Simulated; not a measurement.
```sh
dft run in.yaml --threads 2 --pin off --events-out ev --progress --plain --max-ram 4352MiB
```

```yaml
crystal:
  periodic: [false, false, false]
  atoms:
    - {symbol: C, position_ang: [-0.976283, -0.313276, -0.613854]}
    - {symbol: C, position_ang: [0.110944, -0.020018, 0.358137]}
    - {symbol: Si, position_ang: [1.732188, -0.132918, 0.833402]}
    - {symbol: H, position_ang: [-1.781496, -0.895739, -0.154284]}
    - {symbol: H, position_ang: [-1.429165, 0.605230, -1.001244]}
    - {symbol: H, position_ang: [-0.217028, 0.563756, 1.255382]}
    - {symbol: H, position_ang: [-0.600196, -0.882167, -1.465551]}
basis:
  gaussian: {orbitals: def2-TZVPP}
hamiltonian: {xc: {name: wB97M-V}}
```

Describe the molecule in this file.

It has 7 atoms: 2 carbon, 4 hydrogen and 1 silicon (C2H4Si). This geometry has Cs symmetry. Coordination: 1 C tetrahedral; 1 C trigonal planar.

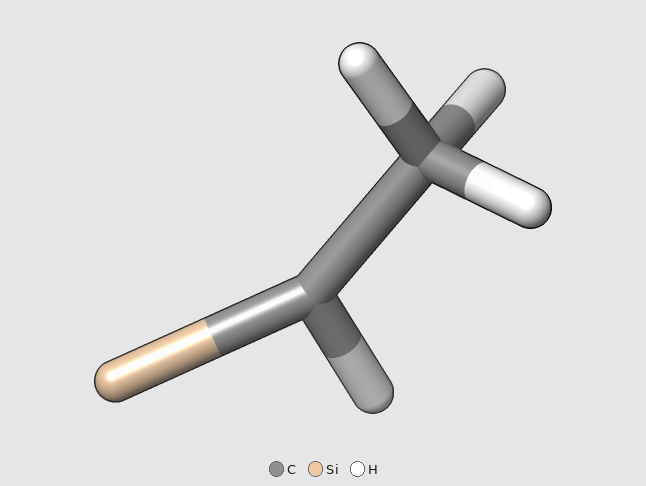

The wB97M-V/def2-TZVPP run behind this (7 atoms in its input) took 7 s of wall time on 2 threads of Arm Neoverse V1. The host was shared with other jobs. The program was a development build.
